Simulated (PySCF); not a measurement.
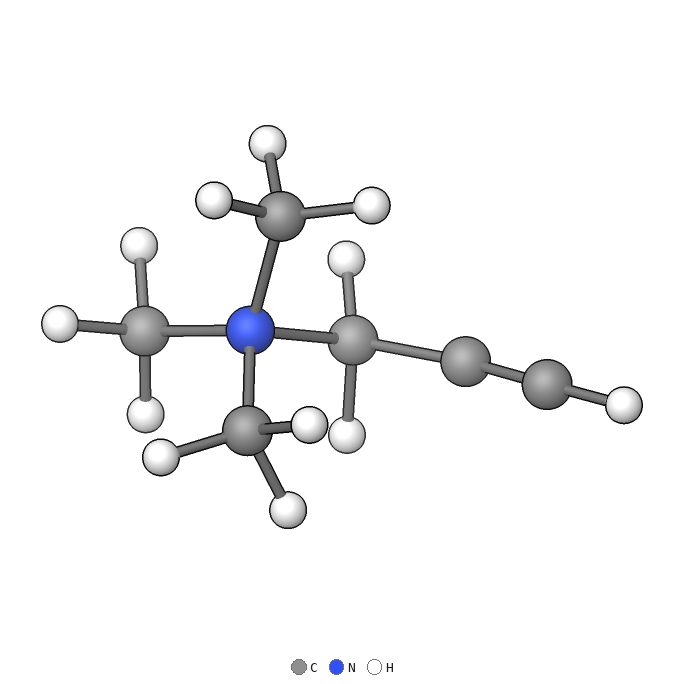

State: charge +1, singlet. Geometry: a frame of a GFN2-xTB molecular-dynamics simulation, not a minimum. Properties computed with PBE0/pcSseg-1, gas phase (PySCF 2.14.0).

What does the calculation give?

The species is C6H12N(+) (`C#CC[N+](C)(C)C`).
- HOMO energy (Kohn–Sham orbital): −12.29 eV
- LUMO energy (Kohn–Sham orbital): −4.34 eV
- HOMO–LUMO gap: 7.96 eV

Time and hardware: the PBE0/pcSseg-1 NMR shielding run behind this (19 atoms in its input) took 44 s on one thread (processor not recorded).
